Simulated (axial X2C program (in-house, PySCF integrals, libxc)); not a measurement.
**Run report: AtNa, relativistic diatomic calculation**

AtNa, single determinant with Ω = 0. Computed at this level: PBE0, two-component X2C with atomic mean-field Coulomb and Gaunt terms, At dyall-cv3z, Na dyall-cv3z (cores contracted) (axial X2C program (in-house, PySCF integrals, libxc)).

### The input
```
{"zs": [85, 11], "q": 0, "bas": ["dyall-cv3z", "dyall-cv3z"], "levels": ["PBE0", "HF", "PBEsol"], "cc": true, "r0": 3.02, "thr": -1.0, "nmax": 90, "npts": 10, "nst": 2, "ntry": 6}
```

The line is the task of a batch: nuclear charges, charge, bases, the levels to run, a first guess of the distance and further settings. This report covers PBE0 with spin-orbit coupling. The log is that of the reference distance 2.822 Å, started from orbitals converged before.

Hardware: 1 thread of Arm Neoverse V1, 24 GiB of memory available, shared host.

Launched within a batch (the task file carries these settings):
```bash
python <driver script> task.json out
```

### Output
```
two-component X2C + atomic mean field  PBE0
basis functions 220  fitting functions 1143  grid points 5085
iter        total energy     max residual
   1     -23047.181505040     6.39e-05
   2     -23047.181505040     8.10e-07
converged
one-electron -31791.63801067  Coulomb 9027.69381245  exact exchange -107.22249535  xc functional -328.35892985  nuclear repulsion 175.32979880  atomic mean-field constant -22.98568042
```

### The points of the curve

```
R (Å)    E (hartree)  dipole (D; origin at the first atom, positive when the second is positive)  highest filled (eV)  lowest empty (eV)
2.455  −23047.167309                                                                        7.14                −5.31              −1.60
2.568  −23047.175667                                                                        7.49                −5.21              −1.68
2.653  −23047.179256                                                                        7.75                −5.14              −1.74
2.737  −23047.181034                                                                        8.02                −5.08              −1.80
2.822  −23047.181505                                                                        8.30                −5.01              −1.86
2.921  −23047.180760                                                                        8.62                −4.95              −1.94
3.019  −23047.178979                                                                        8.95                −4.88              −2.02
3.147  −23047.175704                                                                        9.36                −4.81              −2.12
3.302  −23047.170683                                                                        9.86                −4.73              −2.24
3.527  −23047.162509                                                                       10.56                −4.63              −2.42
```

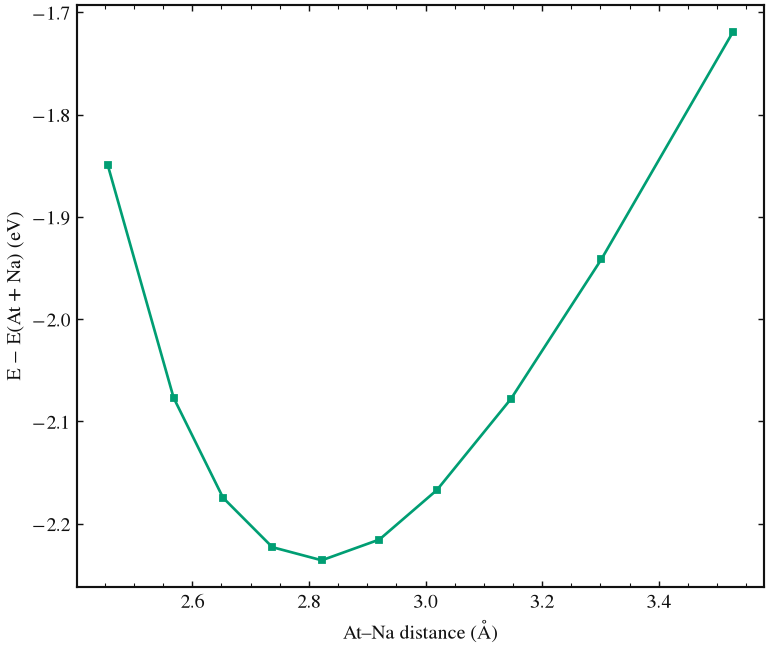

Energy at 10 bond lengths, for one set of occupations held fixed; the line joins the points. A polynomial of degree 6 through 9 points gives rₑ = 2.813 Å, ωₑ = 228.9 cm⁻¹, ωₑxₑ = 0.82 cm⁻¹ and Bₑ = 0.1028 cm⁻¹. The minimum lies 2.24 eV below At + Na, each computed as one determinant at the same level.

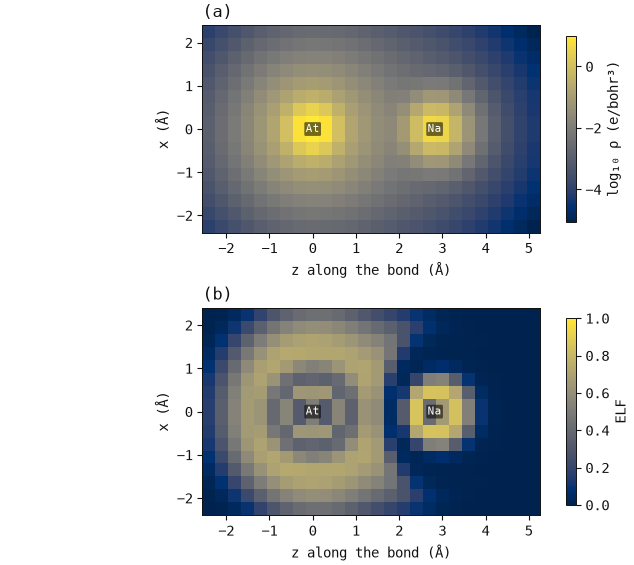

(a) electron density on a logarithmic scale; (b) electron localisation function, in a plane that holds the axis, at 2.82 Å, on points 0.3 Å apart (one half computed, the other mirrored); the structure near the nuclei is finer than these points.

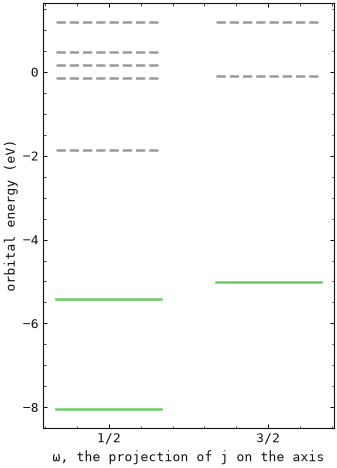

Orbital energies near the frontier at 2.82 Å, filled (solid) and empty (dashed); the Kramers partners at −ω are degenerate and not drawn. The highest filled spinor (3/2; 90 % At p, 5 % Na p) lies at −5.01 eV, the lowest empty one (1/2; 72 % Na s, 21 % Na p) at −1.86 eV.

### Summary

| quantity | value |
| --- | --- |
| outcome | converged |
| bond length rₑ | 2.813 Å |
| ωₑ | 228.9 cm⁻¹ |
| energy at the minimum | −23047.18151 hartree |
| depth below the fragments | 2.24 eV |
| wall time | 8 s |
| peak memory | 0.53 GiB |
